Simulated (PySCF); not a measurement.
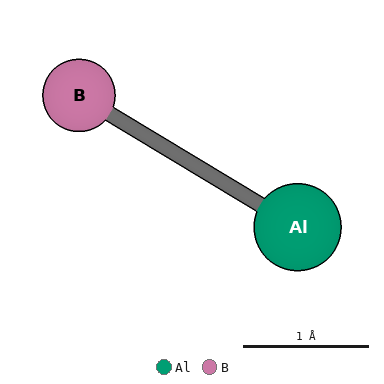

A diatomic species, drawn at its BHandHLYP/def2-SVPD (UKS) bond length. State: charge −1, quartet. Singly occupied orbitals: π↑↑ σ↑. Program: PySCF 2.14.0; Al def2-SVPD, B def2-SVPD; non-relativistic.

Give the equilibrium distance, the harmonic wavenumber and the dissociation energy to ground-configuration atoms with BHandHLYP/def2-SVPD (UKS); BLYP/def2-SVPD (UKS); CCSD(T)/def2-SVPD (UHF); HF/def2-SVPD (UHF); HSE06/def2-SVPD (UKS); MP2/def2-SVPD (UHF); SCS-MP2/def2-SVPD (UHF).

The species is AlB⁻.

```
                    level  r_e (Å)  ω_e (cm⁻¹)  D_e (eV)
BHandHLYP/def2-SVPD (UKS)    2.043         647      3.37
     BLYP/def2-SVPD (UKS)    2.086         580      3.73
  CCSD(T)/def2-SVPD (UHF)    2.071         620      3.43
       HF/def2-SVPD (UHF)    2.026         702      2.75
    HSE06/def2-SVPD (UKS)    2.062         622      3.77
      MP2/def2-SVPD (UHF)    2.057         635      3.53
  SCS-MP2/def2-SVPD (UHF)    2.053         643      3.19
```

The run warned: large T1 diagnostic.
